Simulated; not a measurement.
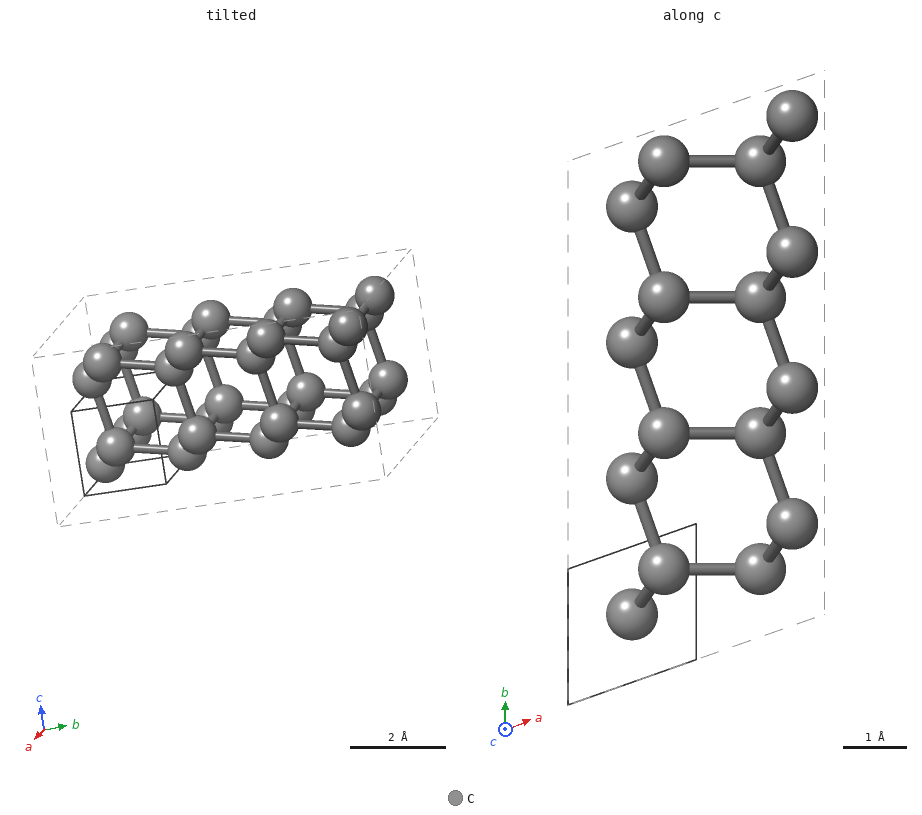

Ball-and-stick representation of a periodic structure, projected slightly off an axis and along the c axis. The structure is repeated 2×4×2 times; solid lines mark one simulation cell.

Input deck:
```yaml
crystal:
  lattice:
    - [0.0, 1.7856483336, 1.7856483336]
    - [1.7856483336, 0.0, 1.7856483336]
    - [1.7856483336, 1.7856483336, 0.0]
  atoms:
    - { symbol: C, position: [0.75, 0.75, 0.75] }
    - { symbol: C, position: [0.5, 0.5, 0.5] }
basis:
  ecutwfc: 600
  ecutrho_ratio: 5
kpoints:
  mp_grid: { grid: [8, 8, 8] }
hamiltonian:
  xc: hse06
scf:
  occupations: { method: gaussian, width: 0.05 }
output:
  forces: true
  stress: true
  eigenvalues: true
```

Run with an electronic-structure code, DFT HSE06, scalar-relativistic, plane waves, PAW and these settings: plane-wave cutoff 600 eV, an 8×8×8 sampling of the Brillouin zone, Gaussian smearing of 0.05 eV, no spin polarisation.

Question: Predict the gap.

Answer: An insulator at this level, with a gap of 5.28 eV on the k-mesh (the true edges may lie between mesh points, so the gap can be somewhat smaller).

Question: State the hydrostatic pressure.

Answer: The computed pressure is -9.9 GPa (stretched: it would shrink).

Provenance: a structure type filled with this element by a generator (whether the element takes this form wasn't checked). Earlier steps of the study may have refined or changed the cell and positions. It went into a calculation with the program.

At this level of theory the cell isn't at rest (stretched, at -10 GPa), so its distances can differ from those at equilibrium, the more so the softer the solid.

The HSE06 single point behind this (2 atoms in its input) took 4.9 s of wall time on 4 threads (processor not recorded). The program was a development build.
